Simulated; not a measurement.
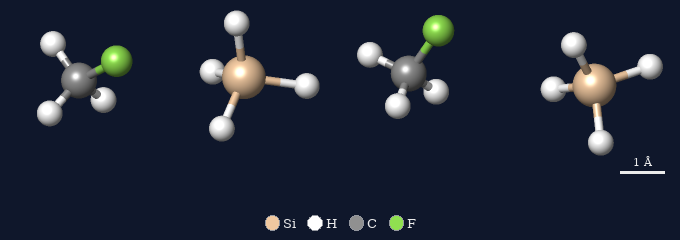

Two geometries of CH₇FSi (coarse preliminary run), drawn at one scale. One is the start of a relaxation, the other its converged end. The picture is a ball-and-stick view, seen at a tilt.

Level of theory: RKS PBE-D4/def2-SVP. (force threshold 0.03 eV/Å; at most 250 steps)

**Which of the two is the end point?**

The left one is the relaxed one. The energy falls by 0.206 eV in 9 geometry steps. The largest force component goes from 0.78 to 0.026 eV/Å. An H atom moves most after the best rigid fit: 0.96 Å. By element the largest moves are H 0.96 Å, F 0.94 Å, Si 0.33 Å, C 0.31 Å. Near-neighbour distances that change, for instance: H–Si 1.462 → 1.505 Å, C–H 1.091 → 1.111 Å, C–F 1.365 → 1.383 Å.

Limits of the set-up: the start holds two separate molecules, 2.7 Å apart at their closest, whose relative position is a soft coordinate.

The run behind this (10 atoms in its input) took 7.5 s of wall time on 4 threads of Arm Neoverse V1. Command: `dft run in.yaml --threads 4 --pin off --events-out ev --progress --plain --max-ram 9574MiB`. The host was shared, and the program was a development build.
